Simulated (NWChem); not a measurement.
## SiH₃Cl: GW calculation

System: SiH₃Cl.
Method: G0W0 (B1LYP)/6-311G, RKS (NWChem 7.3.0).

The geometry comes from this level: GFN2-xTB.

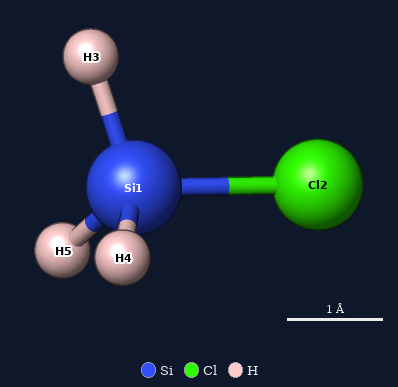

Figure 1. The input geometry (ball-and-stick view, seen at a tilt; atoms are numbered from 1 in the order of the input). Bond lengths as drawn: Cl–Si 2.01 Å and H–Si 1.46 Å.

Input
```
start m1
title "SiClH3"
memory 2200 mb
charge 0

geometry units angstroms noautosym nocenter noautoz
   load m1.xyz
end

basis spherical
   Si library 6-311G
   Cl library 6-311G
   H library 6-311G
end

basis "ri basis" spherical bse
   Si library def2-TZVP-RIFIT
   Cl library def2-TZVP-RIFIT
   H library def2-TZVP-RIFIT
end

dft
   xc becke88 0.75 lyp 1.0 hfexch 0.25
   mult 1
   grid fine
   convergence energy 1e-08
   direct
   print low
end

gw
   method analytic
   states alpha occ 2 vir 2
end

task dft gw
```

File m1.xyz
```
5
SiClH3
Si     0.000290     0.001940    -0.129410
Cl     0.010690    -0.020840     1.880630
H      1.382330     0.011210    -0.594910
H     -0.700750     1.203700    -0.566480
H     -0.692550    -1.196020    -0.589840
```

Hardware: 1 thread of Intel Xeon @ 2.50GHz (Skylake/Cascade Lake), 16 GiB of memory available, shared host.

Launched with:
```bash
nwchem m1.nw > m1.out
```

Output
```
Northwest Computational Chemistry Package (NWChem) 7.3.0
             --------------------------------------------------------

           Job information
           ---------------

    nwchem branch   = 7.3.0
    use scalapack   = T
    input           = m1.nw
    prefix          = m1.
    data base       = ./m1.db
    status          = startup
    nproc           =        1

           Memory information
           ------------------

    heap     =     72089598 doubles =      550.0 Mbytes
    stack    =     72089595 doubles =      550.0 Mbytes
    global   =    144179200 doubles =     1100.0 Mbytes (distinct from heap & stack)
    total    =    288358393 doubles =     2200.0 Mbytes
    verify   = yes
    hardfail = no

           Directory information
           ---------------------

  0 permanent = .
  0 scratch   = .

                                NWChem Input Module
                                -------------------

                                      SiClH3
                                      ------

 Scaling coordinates for geometry "geometry" by  1.889725989
 (inverse scale =  0.529177249)

                             Geometry "geometry" -> ""
                             -------------------------

 Output coordinates in angstroms (scale by  1.889725989 to convert to a.u.)

  No.       Tag          Charge          X              Y              Z
 ---- ---------------- ---------- -------------- -------------- --------------
    1 Si                  14.0000     0.00029000     0.00194000    -0.12941000
    2 Cl                  17.0000     0.01069000    -0.02084000     1.88063000
    3 H                    1.0000     1.38233000     0.01121000    -0.59491000
    4 H                    1.0000    -0.70075000     1.20370000    -0.56648000
    5 H                    1.0000    -0.69255000    -1.19602000    -0.58984000

      Atomic Mass
      -----------

      Si                27.976930
      Cl                34.968850
      H                  1.007825

 Effective nuclear repulsion energy (a.u.)      88.0988546787

            Nuclear Dipole moment (a.u.)
            ----------------------------
        X                 Y               Z
 ---------------- ---------------- ----------------
     0.3303618973    -0.5824702415    53.6828445548

            XYZ format geometry
            -------------------
     5
 geometry
 Si                    0.00029000     0.00194000    -0.12941000
 Cl                    0.01069000    -0.02084000     1.88063000
 H                     1.38233000     0.01121000    -0.59491000
 H                    -0.70075000     1.20370000    -0.56648000
 H                    -0.69255000    -1.19602000    -0.58984000

 ==============================================================================
                                internuclear distances
 ------------------------------------------------------------------------------
       center one      |      center two      | atomic units |  angstroms
 ------------------------------------------------------------------------------
    2 Cl               |   1 Si               |     3.79872  |     2.01020
    3 H                |   1 Si               |     2.75590  |     1.45836
    4 H                |   1 Si               |     2.75584  |     1.45833
    5 H                |   1 Si               |     2.75611  |     1.45847
 ------------------------------------------------------------------------------
                         number of included internuclear distances:          4
 ==============================================================================

 ==============================================================================
                                 internuclear angles
 ------------------------------------------------------------------------------
        center 1       |       center 2       |       center 3       |  degrees
 ------------------------------------------------------------------------------
    2 Cl               |   1 Si               |   3 H                |   108.32
    2 Cl               |   1 Si               |   4 H                |   108.15
    2 Cl               |   1 Si               |   5 H                |   107.99
    3 H                |   1 Si               |   4 H                |   110.77
    3 H                |   1 Si               |   5 H                |   110.77
    4 H                |   1 Si               |   5 H                |   110.73
 ------------------------------------------------------------------------------
                            number of included internuclear angles:          6
 ==============================================================================

                      Basis "ao basis" -> "" (spherical)
                      -----
  [basis functions not shown]

 Summary of "ao basis" -> "" (spherical)
 ------------------------------------------------------------------------------
       Tag                 Description            Shells   Functions and Types
 ---------------- ------------------------------  ------  ---------------------
 Si                          6-311G                 11       21   6s5p
 Cl                          6-311G                 11       21   6s5p
 H                           6-311G                  3        3   3s

                      Basis "ri basis" -> "" (spherical)
                      -----
  [basis functions not shown]

 Summary of "ri basis" -> "" (spherical)
 ------------------------------------------------------------------------------
       Tag                 Description            Shells   Functions and Types
 ---------------- ------------------------------  ------  ---------------------
 Si                     def2-TZVP-RIFIT             29      113   9s7p6d5f2g
 Cl                     def2-TZVP-RIFIT             29      113   9s7p6d5f2g
 H                      def2-TZVP-RIFIT              7       15   4s2p1d

                                 NWChem GW Module
                                 ----------------

                                      SiClH3

                                 NWChem DFT Module
                                 -----------------

                                      SiClH3

  Caching 1-el integrals
   Time after variat. SCF:      0.2
   Time prior to 1st pass:      0.2

           Memory utilization after 1st SCF pass:
           Heap Space remaining (MW):       37.07            37069798
          Stack Space remaining (MW):       72.09            72089148

   convergence    iter        energy       DeltaE   RMS-Dens  Diis-err    time
 ---------------- ----- ----------------- --------- --------- ---------  ------
 d= 0,ls=0.0,diis     1   -751.4314755974 -8.40D+02  1.32D-02  9.61D-01     0.8
 d= 0,ls=0.0,diis     2   -751.4569893681 -2.55D-02  8.22D-03  9.25D-02     1.4
 d= 0,ls=0.0,diis     3   -751.4647285290 -7.74D-03  2.97D-03  4.51D-02     1.9
 d= 0,ls=0.0,diis     4   -751.4698671852 -5.14D-03  3.98D-04  4.64D-04     2.5
 d= 0,ls=0.0,diis     5   -751.4699303655 -6.32D-05  6.81D-05  1.84D-05     3.1
  Resetting Diis
 d= 0,ls=0.0,diis     6   -751.4699319002 -1.53D-06  1.07D-05  4.01D-07     3.8
 d= 0,ls=0.0,diis     7   -751.4699319601 -5.99D-08  7.27D-07  4.81D-10     4.3
 d= 0,ls=0.0,diis     8   -751.4699319602 -9.95D-11  1.92D-07  7.36D-11     4.9

         Total DFT energy =     -751.469931960184
      One electron energy =    -1213.230058187355
           Coulomb energy =      423.959559511226
    Exchange-Corr. energy =      -50.298287962782
 Nuclear repulsion energy =       88.098854678728

 Numeric. integr. density =       33.999999708375

     Total iterative time =      4.7s

                             ***********************
                             ***        GW       ***
                             ***********************

                 Memory Information
                 ------------------
          Available GA per process is          1100.0 MBs
          Available stack per process is        550.0 MBs
          Available heap per process is         293.9 MBs

          Peak memory in Initialization
              Peak GA per process is                  2.5 MBs
              Peak stack per process is               0.0 MBs
              Peak heap per process is                2.6 MBs
              Memory not in MA per process            0.0 MBs

          Peak memory in AFF Calculation
              Peak GA per process is                  5.7 MBs
              Peak stack per process is               2.5 MBs
              Peak heap per process is                0.0 MBs
              Memory not in MA per process            2.5 MBs

          Computing 2-center integrals
          Computing Inverse Cholesky factor
          Computing 3-center integrals
          Computing V_xc ...

 Grid_pts file          = ./m1.gridpts.0
 Record size in doubles =  12289        No. of grid_pts per rec  =   3070
 Max. records in memory =    119        Max. recs in file   = *********

          Computing Sigma_x
          Computing RPA polarizability
          Solving quasiparticle equations

                  Alpha Orbitals
          State     Energy (eV)     Error (eV)
          -----------------------------------
@GW        16        -10.709           0.004
@GW        17        -10.706           0.004
@GW        18          2.531           0.002
@GW        19          3.697           0.002

   Applying  -1.8044 eV scissor-shift to rest of particle states

   Applying   2.6186 eV scissor-shift to rest of hole states

     GW Timing Statistics
   ------------------------
   Init.   :          0.1s
     ERIs  :          0.3s
     Distr.:          0.0s
     Vxc   :          0.7s
   Sigma_x :          0.0s
   RPA     :          0.1s
   Wmn     :          0.0s
   Sigma_c :          0.0s
   GW total:          1.2s

 Task  times  cpu:        6.1s     wall:        6.1s
 Total times  cpu:        6.1s     wall:        6.1s
```

Results in brief

| quantity | value |
| --- | --- |
| outcome | converged |
| total energy | −751.469932 hartree |
| wall time | 7.2 s |
| peak memory | 0.13 GiB |
